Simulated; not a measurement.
## I(V) of Au(100) / 5 layers MgO / Au(100)

How does Au(100) / 5 layers MgO / Au(100) conduct as the bias rises, and where does the voltage fall?

Calculated with an electronic-structure code; plane-wave DFT, PBE+D3(BJ), PAW files; relaxation of a short slab with its lowest layers held; PAW set soft_1, in the first sound run; inputs show where later runs differ.

### Step 1. The structure

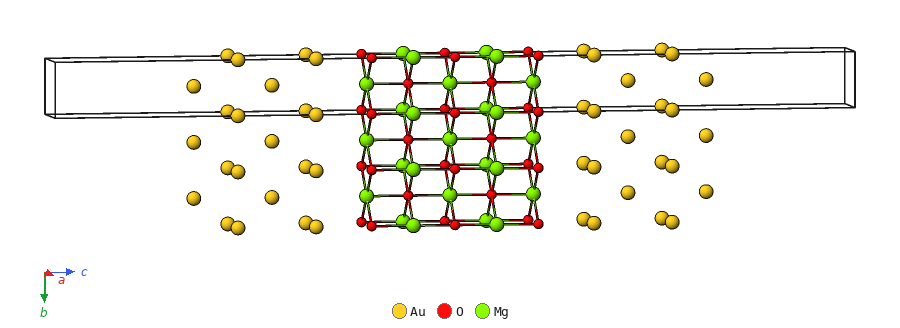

The starting structure, seen from the side, with the c axis across the page (gold yellow, oxygen red, magnesium green). 1×3×1 cells are drawn. Some periodic images of atoms are drawn too.

The cell holds 18 atoms: 8 Au, 5 O and 5 Mg. Cell: a = 2.884 Å, b = 2.884 Å, c = 41.735 Å, α = 90.0°, β = 90.0°, γ = 90.0°. It derives from MgO and Au. Vacuum lies along c.

### Step 2. Relaxing the junction's middle

The distances at the junction aren't known in advance. A short slab of four layers a side finds them cheaply; its lowest layers are held. D3(BJ) dispersion is added in case the barrier binds weakly; it also acts between the metal's atoms, where it tends to overbind.

input.yaml reads:

```yaml
crystal:
  lattice:
    - [2.8837582304, 0.0, 0.0]
    - [0.0, 2.8837582304, 0.0]
    - [0.0, 0.0, 41.7350229112]
  atoms:
    - { symbol: Au, position: [0.5, 0.5, 0.1437641477] }
    - { symbol: Au, position: [0.0, 0.0, 0.1926229924] }
    - { symbol: Au, position: [0.5, 0.5, 0.241481837] }
    - { symbol: Au, position: [0.0, 0.0, 0.2903406816] }
    - { symbol: O, position: [0.0, 0.0, 0.3598266864] }
    - { symbol: Mg, position: [0.5, 0.5, 0.3598266864] }
    - { symbol: O, position: [0.5, 0.5, 0.4119428247] }
    - { symbol: Mg, position: [0.0, 0.0, 0.4119428247] }
    - { symbol: O, position: [0.0, 0.0, 0.4640589631] }
    - { symbol: Mg, position: [0.5, 0.5, 0.4640589631] }
    - { symbol: O, position: [0.5, 0.5, 0.5161751014] }
    - { symbol: Mg, position: [0.0, 0.0, 0.5161751014] }
    - { symbol: O, position: [0.0, 0.0, 0.5682912397] }
    - { symbol: Mg, position: [0.5, 0.5, 0.5682912397] }
    - { symbol: Au, position: [0.0, 0.0, 0.6377772445] }
    - { symbol: Au, position: [0.5, 0.5, 0.6866360891] }
    - { symbol: Au, position: [0.0, 0.0, 0.7354949338] }
    - { symbol: Au, position: [0.5, 0.5, 0.7843537784] }
kpoints:
  mp_grid: { grid: [9, 9, 1] }
hamiltonian:
  xc: pbe
  dispersion: d3bj
  pseudopotentials: { kind: paw, paw: { folder: soft_1 } }
scf:
  occupations: { method: fermi_dirac, width: 0.1 }
relax:
  f_tol: 0.03
  max_steps: 80
  constraints: [{ sites: [0, 1] }]
output:
  write_potential: true
  write_density: true
  volumetric_format: npy
```

Command:

```console
$ dft run input.yaml --threads 8 --pin off --max-ram 15360MiB --backend cpu --events-out ev --progress --plain --runs-dir out
```

Numbers of over 12 decimals in the logs are rounded to 6 here.

Output:

```text
Warning: crystal.symmetry: narrowed to the stabiliser of the relax constraints — unitary ops 16 → 8; lowered at sites 0, 1, 16, 17 (the operations that carried what is held of a site onto what its image site leaves free; the constrained walk keeps no symmetry that its constraints do not admit)
Engine: dft, aarch64-unknown-linux-gnu
Pseudopotentials: kind: paw
Pseudopotential: Au, paw, valence charge 19, recommended cutoff 420 eV (normal), soft_1/Au.paw
Pseudopotential: O, paw, valence charge 6, recommended cutoff 420 eV (normal), soft_1/O.paw
Pseudopotential: Mg, paw, valence charge 10, recommended cutoff 420 eV (normal), soft_1/Mg.paw
Functional definition: PBE
  parameter kappa = 0.804
  parameter beta = 0.066725
  exchange = pbe_x(kappa = kappa, mu = beta*pi^2/3)
  correlation = pbe_c(beta = beta)
Crystal: 18 atoms, lattice volume = 347.071 Å³
Basis set: ecut = 420 eV, 6751 PW (Γ), exchange–correlation on 40×40×576 points (8 copies of the dense FFT grid, shifted against one another)
Bands: 140, of which v1, the nominal top of the filled ones, is band 116 counted from 1 (115 counted from 0)
Symmetry: 8 space group operations
k-points: 15 of 81
Non-local potential: Au, projectors of the file, l = 0: 3, l = 1: 2, l = 2: 2, l = 3: 1
Non-local potential: O, projectors of the file, l = 0: 2, l = 1: 2, l = 2: 1
Non-local potential: Mg, projectors of the file, l = 0: 3, l = 1: 2, l = 2: 1
PAW form: soft (Blöchl's): semilocal exchange-correlation on the pseudo side does not see the compensation charge
PAW one-centre angular grid: Au, 590 points (default); XC on 64 Gauss nodes
PAW one-centre angular grid: O, 110 points (default); XC on 64 Gauss nodes
PAW one-centre angular grid: Mg, 110 points (default); XC on 64 Gauss nodes
Initial density: superposition of atomic densities (neutral atoms: chi_scale 0, normalization atom)
Initial wavefunctions: pseudopotential atomic-orbital guess
Functional: x = pbe(κ = 0.804, μ = 0.219515), c = pbe(β = 0.066725)
SCF iter   1: F=—  HF=-117697.215727 eV  |F-HF|=—  |Δ(HF+E_count)|=         —  Δρ=1.05e-1  dr2=6.98e1  ethr=3.10e-3  ⟨swp⟩=8.0  Hψ=9059  notcnv=0  defer=38
preconditioner: auto → LDOS  [metal: Δε(μ)=0.020 eV  Ē_g=11.013 eV  σ=0.100 eV  W_gap=0.05  n_scr=100 (ndim 8)  ℏωp=22.6 eV  f_vac=0.291  D(μ)=4.69/eV (n_scr^D=20)  β→1.0]
SCF iter   2: F=—  HF=-117693.922283 eV  |F-HF|=—  |Δ(HF+E_count)|=    3.29e0  Δρ=1.03e-1  dr2=3.23e1  ethr=3.10e-3  ⟨swp⟩=4.1  Hψ=5382  notcnv=0  defer=169
SCF iter   3: F=—  HF=-117685.449140 eV  |F-HF|=—  |Δ(HF+E_count)|=    8.47e0  Δρ=2.20e-2  dr2=2.89e0  ethr=3.10e-3  ⟨swp⟩=3.2  Hψ=4238  notcnv=0  defer=201
SCF iter   4: F=—  HF=-117685.111926 eV  |F-HF|=—  |Δ(HF+E_count)|=   3.37e-1  Δρ=1.21e-2  dr2=7.23e-1  ethr=1.25e-3  ⟨swp⟩=2.2  Hψ=3495  notcnv=0  defer=205
SCF iter   5: F=—  HF=-117684.959867 eV  |F-HF|=—  |Δ(HF+E_count)|=   1.52e-1  Δρ=2.52e-3  dr2=7.24e-2  ethr=3.11e-4  ⟨swp⟩=2.5  Hψ=3110  notcnv=0  defer=206
SCF iter   6: F=—  HF=-117684.953329 eV  |F-HF|=—  |Δ(HF+E_count)|=   6.54e-3  Δρ=2.19e-3  dr2=1.33e-2  ethr=3.12e-5  ⟨swp⟩=2.4  Hψ=3313  notcnv=0  defer=208
SCF iter   7: F=—  HF=-117684.951545 eV  |F-HF|=—  |Δ(HF+E_count)|=   1.78e-3  Δρ=6.11e-4  dr2=3.30e-3  ethr=5.73e-6  ⟨swp⟩=2.6  Hψ=3122  notcnv=0  defer=204
SCF iter   8: F=—  HF=-117684.951073 eV  |F-HF|=—  |Δ(HF+E_count)|=   4.72e-4  Δρ=1.86e-4  dr2=1.66e-4  ethr=1.42e-6  ⟨swp⟩=2.3  Hψ=2898  notcnv=0  defer=204
SCF iter   9: F=-117684.951067 eV  HF=-117684.951067 eV  |F-HF|=2.55e-7  |Δ(HF+E_count)|=   6.56e-6  Δρ=6.27e-5  dr2=1.80e-5  ethr=9.70e-9  ⟨swp⟩=11.5  Hψ=19057  notcnv=0
SCF 1 converged in 9 iterations: F = -117684.951067 eV  dr2 = 1.80e-5
  greatest PAW one-centre occupation: 1.000 electrons in one spin orbital (limit 2), on the Au atom at site 2 (counted from 0), in its partial waves of l = 0
relax step   1: F+E_penalty+E_count = -117684.95106682 eV  Δ(F+E_penalty+E_count) = +0.000e0 eV  max|allowed force component| = 3.726e-1 eV/Å  Δτ_max = 0.0000 Å  (9 SCF iters, dr2 threshold 2.25e-5 eV, accepted)
Initial density: handed on by an earlier stage of this run
Initial wavefunctions: those handed on with the density
iter 1 solved again at ethr=1.69e-4 eV; its pass at ethr=3.10e-3 eV (dr2=3.92e-1 eV) is discarded
SCF iter   1: F=—  HF=-117685.059127 eV  |F-HF|=—  |Δ(HF+E_count)|=         —  Δρ=6.04e-3  dr2=4.13e-1  ethr=1.69e-4  ⟨swp⟩=1.6  Hψ=7614  notcnv=0  defer=186
preconditioner: auto → LDOS  [metal: Δε(μ)=0.066 eV  Ē_g=11.150 eV  σ=0.100 eV  W_gap=0.16  n_scr=100 (ndim 8)  ℏωp=22.6 eV  f_vac=0.288  D(μ)=2.81/eV (n_scr^D=16)  β→1.0]
SCF iter   2: F=—  HF=-117685.050970 eV  |F-HF|=—  |Δ(HF+E_count)|=   8.16e-3  Δρ=4.36e-3  dr2=1.69e-1  ethr=1.69e-4  ⟨swp⟩=2.2  Hψ=3416  notcnv=0  defer=186
SCF iter   3: F=—  HF=-117685.016613 eV  |F-HF|=—  |Δ(HF+E_count)|=   3.44e-2  Δρ=1.39e-3  dr2=1.60e-2  ethr=7.30e-5  ⟨swp⟩=2.4  Hψ=3919  notcnv=0  defer=189
SCF iter   4: F=—  HF=-117685.013235 eV  |F-HF|=—  |Δ(HF+E_count)|=   3.38e-3  Δρ=2.97e-4  dr2=4.37e-4  ethr=6.91e-6  ⟨swp⟩=3.0  Hψ=3266  notcnv=0  defer=189
SCF iter   5: F=—  HF=-117685.013561 eV  |F-HF|=—  |Δ(HF+E_count)|=   3.26e-4  Δρ=8.27e-5  dr2=3.39e-5  ethr=1.88e-7  ⟨swp⟩=2.4  Hψ=3249  notcnv=0  defer=189
SCF iter   6: F=—  HF=-117685.013572 eV  |F-HF|=—  |Δ(HF+E_count)|=   1.16e-5  Δρ=4.09e-5  dr2=9.55e-6  ethr=3.74e-9  ⟨swp⟩=12.7  Hψ=19944  notcnv=0
SCF iter   7: F=-117685.013574 eV  HF=-117685.013575 eV  |F-HF|=8.84e-7  |Δ(HF+E_count)|=   2.65e-6  Δρ=1.54e-5  dr2=1.42e-6  ethr=3.74e-9  ⟨swp⟩=11.7  Hψ=18276  notcnv=0
SCF 2 converged in 7 iterations: F = -117685.013574 eV  dr2 = 1.42e-6
relax step   2: F+E_penalty+E_count = -117685.01357419 eV  Δ(F+E_penalty+E_count) = -6.251e-2 eV  max|allowed force component| = 2.328e-1 eV/Å  Δτ_max = 0.1948 Å  (7 SCF iters, dr2 threshold 8.68e-6 eV, accepted)
SCF iter   1: F=—  HF=-117685.107457 eV  |F-HF|=—  |Δ(HF+E_count)|=         —  Δρ=6.86e-3  dr2=3.58e-1  ethr=2.11e-3  ⟨swp⟩=5.7  Hψ=5213  notcnv=0  defer=168
preconditioner: auto → LDOS  [metal: Δε(μ)=0.069 eV  Ē_g=11.181 eV  σ=0.100 eV  W_gap=0.17  n_scr=100 (ndim 8)  ℏωp=22.6 eV  f_vac=0.292  D(μ)=2.91/eV (n_scr^D=16)  β→1.0]
SCF iter   2: F=—  HF=-117685.096149 eV  |F-HF|=—  |Δ(HF+E_count)|=   1.13e-2  Δρ=5.34e-3  dr2=1.97e-1  ethr=1.54e-4  ⟨swp⟩=2.7  Hψ=4082  notcnv=0  defer=197
SCF iter   3: F=—  HF=-117685.052456 eV  |F-HF|=—  |Δ(HF+E_count)|=   4.37e-2  Δρ=1.49e-3  dr2=1.02e-2  ethr=8.48e-5  ⟨swp⟩=2.3  Hψ=3334  notcnv=0  defer=197
SCF iter   4: F=—  HF=-117685.049957 eV  |F-HF|=—  |Δ(HF+E_count)|=   2.50e-3  Δρ=2.63e-4  dr2=6.30e-4  ethr=4.38e-6  ⟨swp⟩=3.0  Hψ=3988  notcnv=0  defer=197
SCF iter   5: F=—  HF=-117685.050349 eV  |F-HF|=—  |Δ(HF+E_count)|=   3.92e-4  Δρ=8.84e-5  dr2=1.15e-4  ethr=2.72e-7  ⟨swp⟩=2.0  Hψ=2990  notcnv=0  defer=197
SCF iter   6: F=—  HF=-117685.050346 eV  |F-HF|=—  |Δ(HF+E_count)|=   3.35e-6  Δρ=3.79e-5  dr2=1.39e-5  ethr=4.96e-8  ⟨swp⟩=2.0  Hψ=2900  notcnv=0  defer=197
SCF iter   7: F=-117685.050345 eV  HF=-117685.050345 eV  |F-HF|=1.77e-7  |Δ(HF+E_count)|=   4.94e-7  Δρ=1.32e-5  dr2=6.34e-7  ethr=1.46e-9  ⟨swp⟩=12.2  Hψ=18987  notcnv=0
SCF 3 converged in 7 iterations: F = -117685.050345 eV  dr2 = 6.34e-7
relax step   3: F+E_penalty+E_count = -117685.05034499 eV  Δ(F+E_penalty+E_count) = -3.677e-2 eV  max|allowed force component| = 9.258e-2 eV/Å  Δτ_max = 0.1945 Å  (7 SCF iters, dr2 threshold 3.39e-6 eV, accepted)
[...]
relax step   4: F+E_penalty+E_count = -117685.06862301 eV  Δ(F+E_penalty+E_count) = -1.828e-2 eV  max|allowed force component| = 5.549e-2 eV/Å  Δτ_max = 0.1904 Å  (8 SCF iters, dr2 threshold 1.36e-6 eV, accepted)
[...]
relax step   5: F+E_penalty+E_count = -117685.07781778 eV  Δ(F+E_penalty+E_count) = -9.195e-3 eV  max|allowed force component| = 5.970e-2 eV/Å  Δτ_max = 0.1804 Å  (10 SCF iters, accepted)
[...]
relax step   6: F+E_penalty+E_count = -117685.07882905 eV  Δ(F+E_penalty+E_count) = -1.011e-3 eV  max|allowed force component| = 2.365e-2 eV/Å  Δτ_max = 0.0394 Å  (7 SCF iters, dr2 threshold 1.28e-6 eV, accepted)
iter 1 solved again at ethr=1.63e-10 eV; its pass at ethr=3.10e-3 eV (dr2=3.78e-7 eV) is discarded
SCF iter   1: F=—  HF=-117685.078893 eV  |F-HF|=—  |Δ(HF+E_count)|=         —  Δρ=8.40e-6  dr2=3.77e-7  ethr=1.63e-10  ⟨swp⟩=2.0  Hψ=6392  notcnv=0  defer=201
preconditioner: auto → LDOS  [metal: Δε(μ)=0.069 eV  Ē_g=11.284 eV  σ=0.100 eV  W_gap=0.17  n_scr=100 (ndim 8)  ℏωp=22.6 eV  f_vac=0.302  D(μ)=3.09/eV (n_scr^D=16)  β→1.0]
SCF iter   2: F=—  HF=-117685.078829 eV  |F-HF|=—  |Δ(HF+E_count)|=   6.35e-5  Δρ=1.27e-5  dr2=5.57e-7  ethr=1.63e-10  ⟨swp⟩=3.2  Hψ=5055  notcnv=0  defer=201
SCF iter   3: F=-117685.078829 eV  HF=-117685.078829 eV  |F-HF|=1.67e-8  |Δ(HF+E_count)|=   4.88e-8  Δρ=4.79e-6  dr2=4.14e-8  ethr=4.31e-11  ⟨swp⟩=9.0  Hψ=15110  notcnv=0
SCF 7 converged in 3 iterations: F = -117685.078829 eV  dr2 = 4.14e-8
relax step   7: F+E_penalty+E_count = -117685.07882920 eV  Δ(F+E_penalty+E_count) = -1.551e-7 eV  max|allowed force component| = 2.357e-2 eV/Å  Δτ_max = 0.0000 Å  (3 SCF iters, accepted)
NSCF: frozen V_eff on 15 k-points
the band table was solved once a step of the walk had ended and its energy, with any forces and stress, was formed, with the checks that follow a solve (10530 applications of the Hamiltonian). They found nothing against the state; the energy, forces and stress were not computed again (output.eigenvalues in the input reference)
WARN: The output density's exchange-correlation potential varies sharply where the density is thin. Do not read a vacuum level from v_tot or v_xc, or from such a field of the output density. On a cell that repeats whose density bears no net charge and no dipole along the vacuum's axis use v_es (v_loc + v_h of the components); under efield.dipole_correction with no amplitude use v_es + v_field, which holds any externa [...]
SCF converged after 3 iterations
Free energy (F): -117685.078829 eV
Harris-Foulkes:  -117685.078829 eV  (|F-HF|=1.67e-8)
Internal energy: -117684.984328 eV  (E = F + TS)
E sigma→0 (E₀):  -117685.031579 eV
Entropy (-TS):   -0.094501 eV (-5.250 meV/atom)
Fermi energy:    8.965594 eV
--- Per-component energies (eV) ---
  E_band       = -4918.386084
  E_kinetic    = 5844.370692
  E_local      = -380114.129082  (includes V_loc(G=0)·N_el)
  E_nonlocal   = 2020.469859
  E_hartree    = 186832.469723
  E_xc         = -2223.725139
  E_vxc        = -2733.685104  (∫ρ·V_xc dr)
  E_paw        = -80170.929791  (= ΣΔE_a)
  E_vpaw       = -3600.352480  (= ΣTr[D̂ρ^β])
  E_aug_tail   = 0.017099  (compensation charges beyond the density's cutoff)
  E_ewald      = 150133.779384
  E_disp       = -7.307074  (pairwise vdW)
  E_smearing   = -0.094501  (= −TS)
  E_closure    = -0.000000  (closes the sum)
  Σ components = -117685.078829   (vs F -117685.078829, Δ=0.00e0)
--- Forces (eV/Å), atoms counted from 1 ---
  atom   1  Au    -0.00000000     0.00000000    -0.13219898
  atom   2  Au     0.00000000     0.00000000     0.13420065
  atom   3  Au    -0.00000000     0.00000000    -0.00016671
  atom   4  Au     0.00000000     0.00000000     0.00496984
  atom   5  O     -0.00000000     0.00000000    -0.02357030
  atom   6  Mg     0.00000000     0.00000000     0.01698678
  atom   7  O     -0.00000000     0.00000000    -0.00832911
  atom   8  Mg    -0.00000000     0.00000000     0.00696206
  atom   9  O      0.00000000     0.00000000    -0.00423331
  atom  10  Mg     0.00000000     0.00000000     0.00417140
  atom  11  O     -0.00000000     0.00000000    -0.00711998
  atom  12  Mg    -0.00000000     0.00000000     0.00814795
  atom  13  O      0.00000000     0.00000000     0.00441053
  atom  14  Mg     0.00000000     0.00000000    -0.01086274
  atom  15  Au     0.00000000     0.00000000    -0.00327892
  atom  16  Au     0.00000000     0.00000000     0.00163605
  atom  17  Au    -0.00000000     0.00000000     0.00110290
  atom  18  Au     0.00000000     0.00000000     0.00729355
  max |Σ_I F_I| component: 1.22e-4 eV/Å
--- Band table (eV; the first three rows and the last of 15) ---
  k-point 0: bands = [... 112 lower, 7.1817, 7.1944, 7.2567, 7.2567, 7.2615, 7.2615, 8.8396, 8.9160, ... 20 higher]
  k-point 1: bands = [... 112 lower, 7.0641, 7.0788, 7.2998, 7.3018, 7.4488, 7.4759, 9.2744, 9.3044, ... 20 higher]
  k-point 2: bands = [... 112 lower, 7.0690, 7.0776, 7.2424, 7.2440, 7.9769, 7.9891, 10.1598, 10.1607, ... 20 higher]
  k-point 14: bands = [... 112 lower, 10.1556, 10.1674, 11.6280, 11.6398, 11.9723, 11.9860, 13.4229, 13.4265, ... 20 higher]
--- Relaxed structure (7 steps of the walk, 7 accepted, 0 SCFs on fresh bases) ---
  F+E_penalty+E_count = -117685.07882920 eV   max|allowed force component| = 2.357e-2 eV/Å
  atoms:
    - { symbol: Au, position: [0.5, 0.5, 0.143764] }
    - { symbol: Au, position: [0.0, 0.0, 0.192623] }
    - { symbol: Au, position: [0.5, 0.5, 0.242421] }
    - { symbol: Au, position: [0, 0.0, 0.291798] }
    - { symbol: O, position: [0, 0.0, 0.354858] }
    - { symbol: Mg, position: [0.5, 0.5, 0.353462] }
    - { symbol: O, position: [0.5, 0.5, 0.405893] }
    - { symbol: Mg, position: [0, 0.0, 0.405989] }
    - { symbol: O, position: [0, 0.0, 0.457402] }
    - { symbol: Mg, position: [0.5, 0.5, 0.457345] }
    - { symbol: O, position: [0.5, 0.5, 0.508922] }
    - { symbol: Mg, position: [0, 0.0, 0.508693] }
    - { symbol: O, position: [0, 0.0, 0.559932] }
    - { symbol: Mg, position: [0.5, 0.5, 0.561206] }
    - { symbol: Au, position: [0, 0.0, 0.622687] }
    - { symbol: Au, position: [0.5, 0.5, 0.672004] }
    - { symbol: Au, position: [0, 0.0, 0.721728] }
    - { symbol: Au, position: [0.5, 0.5, 0.771283] }
```

The job ended after 73 s (8 threads of Arm Neoverse V2, shared host; peak memory 2.3 GiB; 9.5 min of CPU time).

The steps of the relaxation:

| step | energy less that of the first step (eV) | largest force component (eV/Å) |
| --- | --- | --- |
| 1 | 0.0000 | 0.3726 |
| 2 | -0.0625 | 0.2328 |
| 3 | -0.0993 | 0.0926 |
| 4 | -0.1176 | 0.0555 |
| 5 | -0.1268 | 0.0597 |
| 6 | -0.1278 | 0.0236 |
| 7 | -0.1278 | 0.0236 |

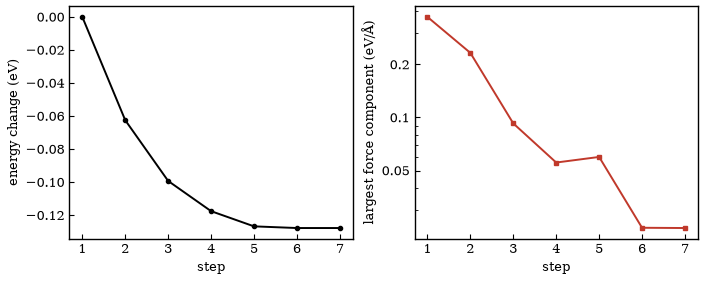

Energy and largest force along the relaxation.

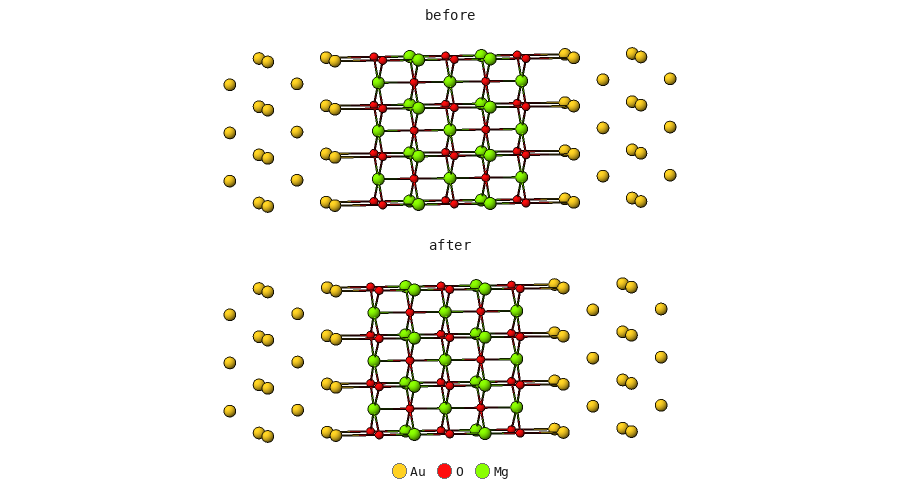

The structure before and after the relaxation, drawn at the same scale.

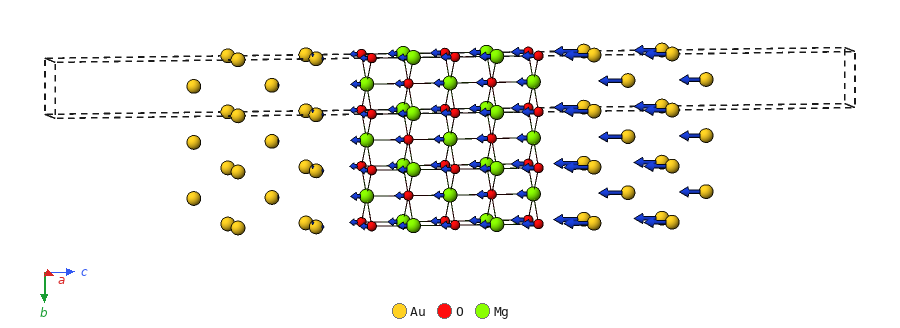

Displacements in the relaxation, exaggerated; the longest in the cell stands for 0.63 Å. 1×3×1 cells are drawn. Some periodic images of atoms are drawn too.

The atoms that moved most (Å):

| atom | dx | dy | dz | length |
| --- | --- | --- | --- | --- |
| Au15 | 0.000 | 0.000 | -0.630 | 0.630 |
| Au16 | 0.000 | 0.000 | -0.611 | 0.611 |
| Au17 | 0.000 | 0.000 | -0.575 | 0.575 |
| Au18 | 0.000 | 0.000 | -0.546 | 0.546 |
| O13 | 0.000 | 0.000 | -0.349 | 0.349 |
| Mg12 | 0.000 | 0.000 | -0.312 | 0.312 |
| O11 | 0.000 | 0.000 | -0.303 | 0.303 |
| Mg14 | 0.000 | 0.000 | -0.296 | 0.296 |

This step gave:

| Quantity | Value |
| --- | --- |
| free energy | -117685.0788 eV |
| energy at zero smearing | -117685.0316 eV |
| Fermi energy | 8.966 eV |

The largest force component on a free atom ends at 0.024 eV/Å, under the tolerance of 0.03, after 7 steps.

[end of part 1 of 2]

[Logs are printed without paths, hosts, clocks, repeated set-up lines and the standing remarks that a program may print on its own settings, such as how far it seeks lower states.]

[Hosts, paths, dates, database ids (printed as entryN), source tags and the programs' standing remarks are cut or masked in the printed files.]
